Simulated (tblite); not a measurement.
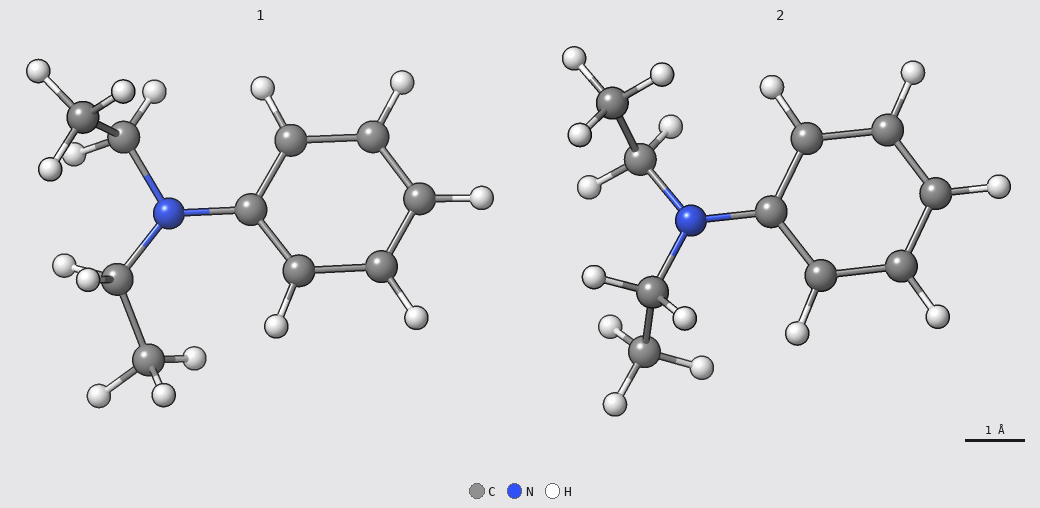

Two geometries of C₁₀H₁₅N, drawn at one scale. One is the start of a relaxation, the other its converged end. The picture is a ball-and-stick view, seen face on.

Method: tblite 0.8.0, GFN2-xTB geometry optimisation, gas phase. 

> Which of the two is the end point?

Structure 2 is the relaxed one. Over 196 geometry steps the energy falls by 1.136 eV. The largest move after the best rigid fit is that of an H atom, 1.91 Å. By element the largest moves are H 1.91 Å, C 0.59 Å, N 0.22 Å. Near-neighbour distances that change, for instance: C–H 1.169 → 1.093 Å, C–N 1.514 → 1.444 Å, C–H 1.143 → 1.094 Å, C–H 1.125 → 1.087 Å. Bond angles that change, for instance: C–N–C 130.2° → 122.1°, C–C–H 117.9° → 110.0°, H–C–H 100.0° → 107.1°. Groups turn about C–N by about 70°, C–C by about 35°, C–N by about 20°.

Time and hardware: the GFN2-xTB geometry optimisation behind this (26 atoms in its input) needed 2.7 s on 2 threads of Intel Xeon Platinum 8259CL, with a peak memory of 0.18 GiB. The host was shared with other jobs.
